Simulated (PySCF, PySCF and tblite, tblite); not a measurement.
**C8H6ClF3O: telling isomers apart by computed NMR**

Can the signals of one isomer of C8H6ClF3O be assigned among several candidates?

Programs: PySCF 2.14.0 with density-fitted response routines of our own, and tblite 0.8.0. All values are computed, except where a source is named. Atoms count from 0 throughout.

### 1 The molecule as given

19 atoms, charge 0, multiplicity 1; geometry from: MMFF94s geometry. This is the first candidate.

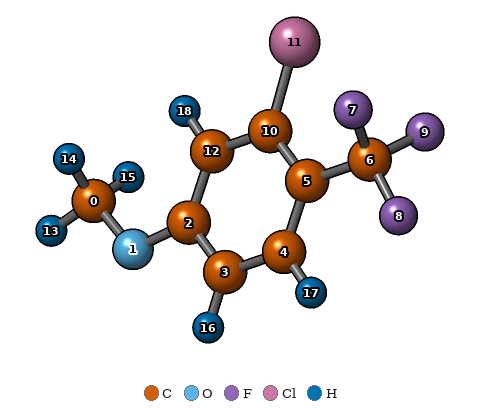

The starting geometry (carbon orange, oxygen blue, fluorine purple, chlorine pink, hydrogen blue), atoms numbered.

### 2 GFN2-xTB relaxation, isomer A, conformer 1

What the job is given:

```
{"job": {"xc": "GFN2-xTB", "basis": "xTB", "kind": "relax"}, "charge": 0, "multiplicity": 1}
C      3.420500     0.008900     0.076700
O      2.402800    -0.858100    -0.433100
C      1.116300    -0.482000    -0.250500
C      0.164000    -1.364200    -0.771700
C     -1.203000    -1.104500    -0.650400
C     -1.660900     0.072200    -0.039300
C     -3.130900     0.352100     0.065700
F     -3.501300     1.498800    -0.559300
F     -3.894400    -0.638700    -0.482900
F     -3.567500     0.457400     1.360300
C     -0.705700     0.961800     0.469900
Cl    -1.161500     2.433400     1.254700
C      0.663900     0.692500     0.374500
H      4.389600    -0.440000    -0.140100
H      3.372500     0.991900    -0.424300
H      3.326800     0.126700     1.175800
H      0.499500    -2.284200    -1.244300
H     -1.913000    -1.827200    -1.066300
H      1.372800     1.412300     0.778200
```

Launch:

```console
$ OMP_NUM_THREADS=1 python ens_run.py task.json out
```

The driver reads the study from task.json and runs its stages one after another.

Log:

```text
step      E/eV     max force
  0   -1170.35887    0.935
  1   -1170.41554    0.436
  2   -1170.43362    0.477
  3   -1170.44154    0.258
  4   -1170.44716    0.177
  5   -1170.45059    0.145
  6   -1170.45394    0.133
  7   -1170.45585    0.129
  8   -1170.45705    0.077
  9   -1170.45770    0.084
 10   -1170.45811    0.058
 11   -1170.45836    0.031
 12   -1170.45836    0.031
 13   -1170.45844    0.020
 14   -1170.45855    0.018
 15   -1170.45859    0.021
 16   -1170.45867    0.020
 17   -1170.45871    0.013
 18   -1170.45875    0.014
 19   -1170.45878    0.014
 20   -1170.45881    0.014
 21   -1170.45883    0.012
 22   -1170.45885    0.010
 23   -1170.45887    0.009
 24   -1170.45888    0.008
 25   -1170.45889    0.006
 26   -1170.45889    0.005
 27   -1170.45890    0.007
 28   -1170.45891    0.006
 29   -1170.45891    0.007
 30   -1170.45892    0.007
 31   -1170.45892    0.005
 32   -1170.45893    0.004
```

The energy fell by 0.100 eV, and the atoms moved 0.03 Å (root mean square).

GFN2-xTB relaxation, isomer A, conformer 2:

What the job is given:

```
{"job": {"xc": "GFN2-xTB", "basis": "xTB", "kind": "relax"}, "charge": 0, "multiplicity": 1}
C     -3.370200     0.475000     0.023500
O     -2.521100    -0.532700    -0.484400
C     -1.162500    -0.309900    -0.389300
C     -0.566200     0.838700     0.126000
C      0.828900     0.934500     0.163300
C      1.639800    -0.094200    -0.351800
C      3.144000     0.046300    -0.318700
F      3.758800    -0.922100     0.424600
F      3.717400     0.004900    -1.549800
F      3.552100     1.221700     0.240500
C      1.021100    -1.232600    -0.877600
Cl     1.926000    -2.555000    -1.519300
C     -0.376200    -1.331900    -0.886000
H     -3.218000     0.635600     1.093800
H     -3.258800     1.419200    -0.533800
H     -4.412500     0.140100    -0.103000
H     -1.145100     1.658600     0.540500
H      1.280000     1.831000     0.573600
H     -0.847500    -2.218100    -1.301500
```

Log:

```text
step      E/eV     max force
  0   -1170.33846    1.208
  1   -1170.39689    0.552
  2   -1170.41238    0.330
  3   -1170.42396    0.222
  4   -1170.42907    0.178
  5   -1170.43346    0.130
  6   -1170.43641    0.116
  7   -1170.43866    0.104
  8   -1170.44006    0.073
  9   -1170.44094    0.081
 10   -1170.44144    0.055
 11   -1170.44169    0.028
 12   -1170.44169    0.028
 13   -1170.44177    0.022
 14   -1170.44186    0.017
 15   -1170.44190    0.017
 16   -1170.44197    0.014
 17   -1170.44200    0.014
 18   -1170.44204    0.012
 19   -1170.44207    0.011
 20   -1170.44209    0.011
 21   -1170.44211    0.009
 22   -1170.44213    0.009
 23   -1170.44214    0.008
 24   -1170.44215    0.005
 25   -1170.44216    0.005
 26   -1170.44216    0.005
 27   -1170.44216    0.005
 28   -1170.44217    0.004
```

Relaxing gained 0.104 eV and moved the atoms by 0.03 Å on average (rms).

### 3 Shieldings, isomer A, conformer 1: PBE0/6-31G*

What the job is given:

```
{"job": {"xc": "PBE0", "basis": "6-31G*", "kind": "nmr", "pop": true}, "charge": 0, "multiplicity": 1}
C      3.396691     0.022439     0.083474
O      2.387915    -0.833402    -0.409287
C      1.097409    -0.482450    -0.256036
C      0.150304    -1.377741    -0.767406
C     -1.193126    -1.107941    -0.660188
C     -1.635713     0.059531    -0.041705
C     -3.105500     0.348391     0.071068
F     -3.462011     1.488202    -0.546580
F     -3.859782    -0.617610    -0.474208
F     -3.518478     0.464212     1.345326
C     -0.695188     0.950757     0.467672
Cl    -1.192248     2.406965     1.241434
C      0.661395     0.685974     0.363488
H      4.337893    -0.468816    -0.156644
H      3.363572     1.000954    -0.404024
H      3.319360     0.148098     1.167206
H      0.500096    -2.278261    -1.244185
H     -1.916459    -1.802891    -1.056689
H      1.354067     1.402840     0.771059
```

Log:

```text
coarse grid: 18376 points
cycle   1  E = -1142.3940259094  dE =  2.515e+00  |g| = 1.018e+00  |ddm| = 4.736e+00
cycle   2  E = -1142.1836556146  dE =  2.104e-01  |g| = 1.522e+00  |ddm| = 1.874e+00
cycle   3  E = -1142.5780408183  dE = -3.944e-01  |g| = 1.596e-01  |ddm| = 1.260e+00
cycle   4  E = -1142.5833502753  dE = -5.309e-03  |g| = 7.754e-02  |ddm| = 2.676e-01
cycle   5  E = -1142.5848603506  dE = -1.510e-03  |g| = 1.770e-02  |ddm| = 9.768e-02
cycle   6  E = -1142.5849337929  dE = -7.344e-05  |g| = 4.841e-03  |ddm| = 2.215e-02
cycle   7  E = -1142.5849393472  dE = -5.554e-06  |g| = 1.187e-03  |ddm| = 5.698e-03
final grid: 179664 points
cycle   8  E = -1142.5151168005  dE = -5.216e-05  |g| = 1.263e-02  |ddm| = 4.333e-02
cycle   9  E = -1142.5150803523  dE =  3.645e-05  |g| = 1.895e-02  |ddm| = 2.630e-02
cycle  10  E = -1142.5151496114  dE = -6.926e-05  |g| = 1.943e-03  |ddm| = 1.702e-02
cycle  11  E = -1142.5151505033  dE = -8.918e-07  |g| = 5.113e-04  |ddm| = 2.623e-03
cycle  12  E = -1142.5151505657  dE = -6.239e-08  |g| = 1.968e-04  |ddm| = 7.595e-04
cycle  13  E = -1142.5151505752  dE = -9.532e-09  |g| = 5.585e-05  |ddm| = 2.497e-04
cycle  14  E = -1142.5151505758  dE = -6.121e-10  |g| = 1.549e-05  |ddm| = 6.721e-05
converged SCF energy = -1142.5151505758

GIAO shielding tensors (ppm)
atom      isotropic    diamagn.    paramagn.     s11        s22        s33       span
  0 C      143.098     245.246    -102.148    117.024    124.925    187.344     70.321
  1 O      240.275     391.974    -151.699    144.799    270.739    305.286    160.487
  2 C       42.559     253.145    -210.586    -28.378     28.295    127.761    156.138
  3 C       85.409     260.855    -175.446     11.254     68.017    176.956    165.702
  4 C       73.025     260.447    -187.422    -19.050     54.569    183.555    202.605
  5 C       78.414     260.376    -181.962      7.747     64.670    162.826    155.079
  6 C       71.053     245.865    -174.812     64.996     68.743     79.420     14.424
  7 F      267.139     472.380    -205.241    195.857    258.352    347.208    151.350
  8 F      284.678     471.719    -187.040    212.779    280.871    360.385    147.606
  9 F      267.170     472.545    -205.375    195.851    258.441    347.217    151.366
 10 C       60.850     263.480    -202.629    -19.433     61.579    140.406    159.839
 11 Cl     746.347    1148.124    -401.777    584.271    684.797    969.973    385.703
 12 C       88.503     264.786    -176.282     18.857     77.051    169.602    150.745
 13 H       28.153      28.347      -0.194     23.576     26.987     33.897     10.322
 14 H       28.664      29.030      -0.365     25.063     26.832     34.099      9.035
 15 H       28.666      29.070      -0.404     25.073     26.821     34.105      9.032
 16 H       25.637      30.798      -5.161     21.421     26.399     29.092      7.671
 17 H       24.768      30.337      -5.569     19.867     24.536     29.901     10.034
 18 H       25.862      33.614      -7.752     20.224     24.679     32.682     12.459
```

Wall time 44 s (1 thread of Intel Xeon Platinum 8488C, shared host); peak memory 0.93 GiB.

This run: HOMO -6.86 eV, LUMO -0.60 eV; dipole 4.27 D.

### 4 Shieldings, isomer A, conformer 2: PBE0/6-31G*

What the job is given:

```
{"job": {"xc": "PBE0", "basis": "6-31G*", "kind": "nmr", "pop": false}, "charge": 0, "multiplicity": 1}
C     -3.365721     0.484159     0.028613
O     -2.492465    -0.509406    -0.463436
C     -1.162959    -0.303656    -0.392198
C     -0.554197     0.834585     0.135206
C      0.823437     0.932058     0.154288
C      1.622815    -0.086991    -0.344069
C      3.119472     0.039829    -0.314336
F      3.711467    -0.927251     0.406999
F      3.671572    -0.007372    -1.538654
F      3.522212     1.200896     0.226242
C      1.013151    -1.228265    -0.872595
Cl     1.962585    -2.517564    -1.501226
C     -0.362276    -1.332976    -0.895570
H     -3.211003     0.658213     1.097229
H     -3.249492     1.424442    -0.517785
H     -4.369484     0.095329    -0.131960
H     -1.138882     1.647975     0.531436
H      1.288450     1.815159     0.563884
H     -0.838484    -2.209912    -1.301541
```

Log:

```text
coarse grid: 18376 points
cycle   1  E = -1142.3961338070  dE =  2.516e+00  |g| = 1.017e+00  |ddm| = 4.741e+00
cycle   2  E = -1142.1911492240  dE =  2.050e-01  |g| = 1.517e+00  |ddm| = 1.825e+00
cycle   3  E = -1142.5797575245  dE = -3.886e-01  |g| = 1.561e-01  |ddm| = 1.207e+00
cycle   4  E = -1142.5847837497  dE = -5.026e-03  |g| = 7.632e-02  |ddm| = 2.604e-01
cycle   5  E = -1142.5862535389  dE = -1.470e-03  |g| = 1.796e-02  |ddm| = 9.496e-02
cycle   6  E = -1142.5863307683  dE = -7.723e-05  |g| = 4.945e-03  |ddm| = 2.239e-02
cycle   7  E = -1142.5863365364  dE = -5.768e-06  |g| = 1.240e-03  |ddm| = 5.808e-03
final grid: 179664 points
cycle   8  E = -1142.5150209976  dE = -4.591e-05  |g| = 1.264e-02  |ddm| = 4.053e-02
cycle   9  E = -1142.5149845448  dE =  3.645e-05  |g| = 1.894e-02  |ddm| = 2.562e-02
cycle  10  E = -1142.5150536752  dE = -6.913e-05  |g| = 1.868e-03  |ddm| = 1.653e-02
cycle  11  E = -1142.5150545029  dE = -8.277e-07  |g| = 4.575e-04  |ddm| = 2.456e-03
cycle  12  E = -1142.5150545512  dE = -4.824e-08  |g| = 1.878e-04  |ddm| = 6.856e-04
cycle  13  E = -1142.5150545600  dE = -8.833e-09  |g| = 5.364e-05  |ddm| = 2.313e-04
cycle  14  E = -1142.5150545606  dE = -5.712e-10  |g| = 1.577e-05  |ddm| = 6.140e-05
converged SCF energy = -1142.5150545606

GIAO shielding tensors (ppm)
atom      isotropic    diamagn.    paramagn.     s11        s22        s33       span
  0 C      143.061     245.256    -102.195    116.589    125.185    187.409     70.819
  1 O      239.468     391.868    -152.400    142.293    271.913    304.200    161.907
  2 C       42.382     253.126    -210.744    -28.923     28.558    127.511    156.434
  3 C       94.030     264.287    -170.257     18.530     73.673    189.885    171.355
  4 C       72.558     262.157    -189.599    -19.791     54.348    183.117    202.908
  5 C       78.234     260.724    -182.490      7.252     64.890    162.561    155.308
  6 C       71.055     245.637    -174.583     65.067     68.699     79.398     14.332
  7 F      267.403     471.702    -204.299    195.760    259.724    346.724    150.964
  8 F      267.369     469.837    -202.468    195.774    259.635    346.698    150.924
  9 F      284.595     474.859    -190.263    212.339    280.097    361.350    149.012
 10 C       61.359     262.791    -201.433    -18.595     60.878    141.792    160.387
 11 Cl     751.170    1146.412    -395.242    588.674    694.741    970.095    381.421
 12 C       80.707     261.150    -180.444     12.395     71.462    158.263    145.868
 13 H       28.665      29.349      -0.684     25.193     26.488     34.313      9.120
 14 H       28.661      28.900      -0.239     25.190     26.475     34.319      9.128
 15 H       28.154      28.388      -0.234     23.624     26.959     33.881     10.257
 16 H       25.941      33.628      -7.688     21.157     26.276     30.390      9.233
 17 H       24.763      32.108      -7.345     19.774     24.300     30.216     10.442
 18 H       25.528      31.004      -5.476     20.442     25.028     31.113     10.671
```

Wall time 40 s (1 thread of Intel Xeon Platinum 8488C, shared host); peak memory 1.1 GiB.

This run: HOMO -6.93 eV, LUMO -0.51 eV; dipole 4.98 D.

### 5 Averages, isomer A: properties at PBE0/6-31G*

What the job is given:

```
{"job": {"study": "conf", "smiles": "COc1ccc(C(F)(F)F)c(Cl)c1", "search": {"seed": 65, "n_embed": 60, "ff_keep": 14, "window": 2.5, "nmax": 3, "temps": [250, 298.15, 350], "t_ref": 298.15, "order": 0.001}, "level": {"nmr": {"xc": "PBE0", "basis": "6-31G*"}}, "kind": "conf"}, "charge": 0, "multiplicity": 1}
C      3.396691     0.022439     0.083474
O      2.387915    -0.833402    -0.409287
C      1.097409    -0.482450    -0.256036
C      0.150304    -1.377741    -0.767406
C     -1.193126    -1.107941    -0.660188
C     -1.635713     0.059531    -0.041705
C     -3.105500     0.348391     0.071068
F     -3.462011     1.488202    -0.546580
F     -3.859782    -0.617610    -0.474208
F     -3.518478     0.464212     1.345326
C     -0.695188     0.950757     0.467672
Cl    -1.192248     2.406965     1.241434
C      0.661395     0.685974     0.363488
H      4.337893    -0.468816    -0.156644
H      3.363572     1.000954    -0.404024
H      3.319360     0.148098     1.167206
H      0.500096    -2.278261    -1.244185
H     -1.916459    -1.802891    -1.056689
H      1.354067     1.402840     0.771059
```

Log:

```text
conformer  sym    E(xTB)   E(DFT)   G(298.15 K)  weight  dipole/D
    1     Cs      0.000    0.000    0.000   0.5330    4.274
    2     Cs      0.386    0.097    0.078   0.4671    4.976

mean shielding (ppm) by class
class atoms           250 K   298.15 K      350 K
  0 C  0            143.081    143.081     143.08
  1 O  1            239.903    239.898    239.895
  2 C  2             42.477     42.476     42.476
  3 C  3             89.385     89.435     89.471
  4 C  4              72.81     72.807     72.805
  5 C  5             78.331      78.33     78.329
  6 C  6             71.054     71.054     71.054
  7 F  7,8,9        273.054    273.055    273.055
  8 C  10            61.085     61.088      61.09
  9 Cl 11           748.571    748.599    748.619
 10 C  12            84.907     84.862      84.83
 11 H  13,14,15      28.494     28.494     28.494
 12 H  16            25.777     25.779      25.78
 13 H  17            24.766     24.766     24.766
 14 H  18            25.708     25.706     25.704
```

The search (ETKDG and KDG, MMFF94s, GFN2-xTB) embedded 60 structures, kept 2 distinct ones after the force field and 2 after xTB; 2 were carried on (window 2.5 kcal/mol at the search's own energies). Energies: PBE0/6-31G* with D3(BJ).

The conformers at 298 K:

```csv
no.,group,mirror pair,ΔE xTB,ΔE DFT,ΔG,weight (%),μ (D),C0–O1–C2–C3 (°),"A, B, C (GHz)"
1,Cs,no,0.00,0.00,0.00,53.3,4.27,-180,"1.28, 0.45, 0.36"
2,Cs,no,0.39,0.10,0.08,46.7,4.98,0,"1.27, 0.44, 0.35"
```

Energies in kcal/mol. ΔG holds xTB vibrations and rotation, symmetry numbers and mirror pairs.

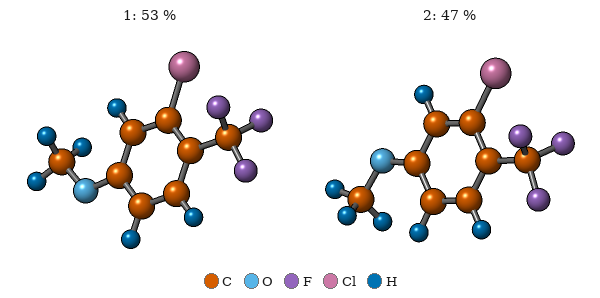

The conformers with their weights.

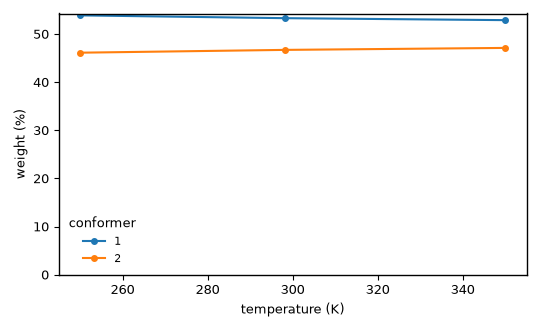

Weights against temperature.

Other ways of weighting, at the same temperature:

```csv
scheme,1,2,mean μ (D)
DFT free energy,53,47,4.60
"DFT energy, symmetry counted",54,46,4.60
DFT energy alone,54,46,4.60
"xTB energy, symmetry counted",66,34,4.51
xTB free energy,65,35,4.52
lowest conformer only,100,0,4.27
equal weights,50,50,4.62
```

Shifts against references run at the same level (¹H TMS 32.41, ¹⁹F CFCl3 192.5, ¹⁷O H2O 326.0, ¹³C TMS 196.4 ppm of shielding), by class of atoms, at 298 K:

| atoms | environment | no. 1 | no. 2 | average |
| --- | --- | --- | --- | --- |
| C2 | aromatic carbon bearing oxygen | 153.8 | 154.0 | 153.9 |
| C10 | aromatic carbon bearing chlorine | 135.5 | 135.0 | 135.3 |
| C6 | CF3 carbon | 125.3 | 125.3 | 125.3 |
| C4 | aromatic CH | 123.4 | 123.8 | 123.6 |
| C5 | substituted aromatic carbon | 118.0 | 118.2 | 118.1 |
| C12 | aromatic CH | 107.9 | 115.7 | 111.5 |
| C3 | aromatic CH | 111.0 | 102.4 | 107.0 |
| C0 | methyl carbon bonded to O | 53.3 | 53.3 | 53.3 |
| H17 | hydrogen on an aromatic CH | 7.64 | 7.65 | 7.65 |
| H18 | hydrogen on an aromatic CH | 6.55 | 6.88 | 6.71 |
| H16 | hydrogen on an aromatic CH | 6.77 | 6.47 | 6.63 |
| H13, H14, H15 | hydrogen on a methyl carbon bonded to O | 3.92 | 3.92 | 3.92 |
| O1 | ether oxygen | 85.7 | 86.5 | 86.1 |
| F7, F8, F9 | fluorine of a CF3 group | -80.5 | -80.6 | -80.5 |
| Cl11 | chlorine bonded to C | 746 (σ) | 751 (σ) | 749 (σ) |

Effective distances for nuclear Overhauser effects, ⟨r⁻⁶⟩^(−1/6) over all pairs of two classes (Å): H16···H17 2.45; H13···H18 2.78; H13···H16 2.84.

### 6 GFN2-xTB relaxation, isomer B, conformer 1

What the job is given:

```
{"job": {"xc": "GFN2-xTB", "basis": "xTB", "kind": "relax"}, "charge": 0, "multiplicity": 1}
C      2.799300    -0.104300    -0.484800
O      1.587700     0.644000    -0.297700
C      0.437400    -0.049400    -0.072000
C      0.352400    -1.438300    -0.048900
C     -0.864100    -2.090500     0.187900
C     -2.020400    -1.337800     0.365800
C     -1.952600     0.062100     0.332000
Cl    -3.437600     0.907900     0.585200
C     -0.730000     0.724800     0.115300
C     -0.717300     2.234700     0.091100
F     -1.153000     2.781100     1.257800
F     -1.525800     2.746100    -0.885100
F      0.495300     2.818900    -0.122700
H      3.038300    -0.699400     0.398100
H      3.601100     0.622900    -0.634200
H      2.722700    -0.725400    -1.368200
H      1.231400    -2.066900    -0.179400
H     -0.911300    -3.180500     0.205700
H     -2.963200    -1.840400     0.546500
```

Log:

```text
step      E/eV     max force
  0   -1170.19447    0.993
  1   -1170.24940    0.491
  2   -1170.26389    0.385
  3   -1170.27572    0.305
  4   -1170.28376    0.172
  5   -1170.28792    0.135
  6   -1170.29196    0.159
  7   -1170.29398    0.138
  8   -1170.29483    0.090
  9   -1170.29525    0.055
 10   -1170.29561    0.050
 11   -1170.29587    0.050
 12   -1170.29603    0.039
 13   -1170.29603    0.039
 14   -1170.29609    0.028
 15   -1170.29621    0.017
 16   -1170.29625    0.020
 17   -1170.29633    0.017
 18   -1170.29637    0.020
 19   -1170.29642    0.019
 20   -1170.29646    0.015
 21   -1170.29649    0.013
 22   -1170.29651    0.009
 23   -1170.29653    0.011
 24   -1170.29654    0.010
 25   -1170.29655    0.009
 26   -1170.29656    0.006
 27   -1170.29657    0.006
 28   -1170.29658    0.005
 29   -1170.29658    0.005
 30   -1170.29659    0.004
 31   -1170.29659    0.004
 32   -1170.29659    0.005
 33   -1170.29659    0.004
```

The energy fell by 0.102 eV, and the atoms moved 0.03 Å (root mean square).

[end of part 1 of 4]
